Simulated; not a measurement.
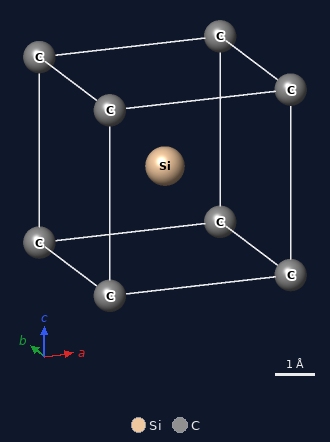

Fig. 1: The structure (ball-and-stick view of the cell of the calculation, seen at an oblique angle).

**Single-point calculation, with input and output: SiC**

System: SiC (2 atoms in the cell).
Method: DFT, PBE, plane waves, PAW.

The structure was made by swapping elements on the sites of another compound; it need not be a known phase. The run did not end well.

### Input file
```yaml
crystal:
  lattice:
    - [4.99177661, 0.0, 0.0]
    - [0.0, 4.99177661, 0.0]
    - [0.0, 0.0, 4.99177661]
  atoms:
    - { symbol: Si, position: [0.5, 0.5, 0.5] }
    - { symbol: C, position: [0.0, 0.0, 0.0] }
basis:
  ecutwfc: 420
kpoints:
  mp_grid: { grid: [20, 20, 20] }
hamiltonian:
  xc: pbe
scf:
  occupations: { method: gaussian, width: 0.1 }
  max_iter: 100
output:
  forces: true
  eigenvalues: true
  stress: true
```

Launched with:
```bash
dft run input.yaml --threads 1 --pin off --max-ram 2560MiB --backend cpu --events-out ev --progress --plain --runs-dir out
```

### Log
```
Engine: dft, x86_64-unknown-linux-gnu
Pseudopotentials: kind: paw
Pseudopotential: Si, paw, valence charge 4, recommended cutoff 420 eV (normal), Si.paw
Pseudopotential: C, paw, valence charge 4, recommended cutoff 420 eV (normal), C.paw
Functional definition: PBE
  parameter kappa = 0.804
  parameter beta = 0.06672455060314922
  exchange = pbe_x(kappa = kappa, mu = beta*pi^2/3)
  correlation = pbe_c(beta = beta)
Crystal: 2 atoms, lattice volume = 124.384 Å³
Basis set: ecut = 420 eV, 2469 PW (Γ), exchange–correlation on 72×72×72 points (8 copies of the dense FFT grid, shifted against one another)
Bands: 8, of which v1, the nominal top of the filled ones, is band 4 counted from 1 (3 counted from 0)
Symmetry: 48 space group operations
Space group: Pm-3m (ITA 221), of the structure as read, at distance tolerance 5.0e-5 Å
k-points: 286 of 8000
Non-local potential: Si, projectors of the file, l = 0: 2, l = 1: 2, l = 2: 2
Non-local potential: C, projectors of the file, l = 0: 2, l = 1: 2, l = 2: 1
PAW form: soft (Blöchl's): semilocal exchange-correlation on the pseudo side does not see the compensation charge
PAW one-centre angular grid: Si, 110 points (default); XC on 64 Gauss nodes
PAW one-centre angular grid: C, 110 points (default); XC on 64 Gauss nodes
Initial density: superposition of atomic densities (neutral atoms: chi_scale 0, normalization atom), corrected by the library's trained network
Initial wavefunctions: pseudopotential atomic-orbital guess
Functional: x = pbe(κ = 0.804, μ = 0.2195149727645171), c = pbe(β = 0.06672455060314922)
SCF iter   1: F=—  HF=-874.655513 eV  |F-HF|=—  |Δ(HF+E_count)|=         —  Δρ=1.98e-2  dr2=1.83e0  ethr=1.77e-3  ⟨swp⟩=6.0  Hψ=17608  notcnv=0
preconditioner: auto → none  [metal: Δε(μ)=0.002 eV  Ē_g=4.509 eV  σ=0.100 eV  W_gap=0.01  n_scr=6 (ndim 8)  ℏωp=9.4 eV  f_vac=0.000  D(μ)=7.60/eV (n_scr^D=80)  sad-step TF]
SCF iter   2: F=—  HF=-874.626168 eV  |F-HF|=—  |Δ(HF+E_count)|=   2.93e-2  Δρ=2.07e-2  dr2=1.71e0  ethr=1.77e-3  ⟨swp⟩=2.0  Hψ=5424  notcnv=0
SCF iter   3: F=—  HF=-874.511806 eV  |F-HF|=—  |Δ(HF+E_count)|=   1.14e-1  Δρ=4.44e-3  dr2=4.88e-2  ethr=1.77e-3  ⟨swp⟩=6.1  Hψ=28237  notcnv=0
automatic band count: the SCF goes on with 12 bands, as 8 were too few: the levels above may hold too much charge
SCF iter   4: F=—  HF=-874.548245 eV  |F-HF|=—  |Δ(HF+E_count)|=   3.64e-2  Δρ=2.36e-3  dr2=8.22e-3  ethr=6.10e-4  ⟨swp⟩=2.0  Hψ=7282  notcnv=0  defer=412
SCF iter   5: F=—  HF=-874.552092 eV  |F-HF|=—  |Δ(HF+E_count)|=   3.85e-3  Δρ=8.68e-4  dr2=1.03e-3  ethr=1.03e-4  ⟨swp⟩=1.0  Hψ=3020  notcnv=0  defer=412
SCF iter   6: F=—  HF=-874.552653 eV  |F-HF|=—  |Δ(HF+E_count)|=   5.60e-4  Δρ=1.67e-4  dr2=3.54e-5  ethr=1.29e-5  ⟨swp⟩=2.0  Hψ=3891  notcnv=0  defer=412
SCF iter   7: F=—  HF=-874.552695 eV  |F-HF|=—  |Δ(HF+E_count)|=   4.20e-5  Δρ=2.44e-5  dr2=1.07e-6  ethr=4.42e-7  ⟨swp⟩=2.0  Hψ=4043  notcnv=0  defer=412
```

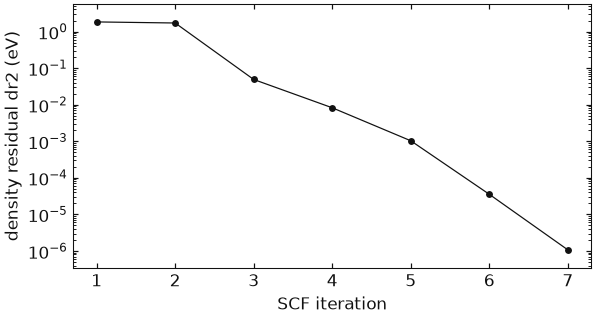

Fig. 2: Convergence of the self-consistent field: density residual dr2 against the SCF iteration. The run ended after 7 iterations.

### Outcome

| quantity | value |
| --- | --- |
| outcome | stopped at the time limit |
| space group (tolerance 0.01 Å) | Pm-3m (221) |
| hardware | 1 thread of AMD EPYC (Zen 3), 192 GiB of memory available, shared host |
| wall time | 45 s |
| peak memory | 0.73 GiB |

### Diagnosis

This input holds a deliberate fault: a lattice typed in bohr (`crystal.lattice`). Numbers in bohr are read as ångström, so the cell is 1.89 times too large and the atoms hardly bond. The run was cut off by its time limit, so the output is incomplete.
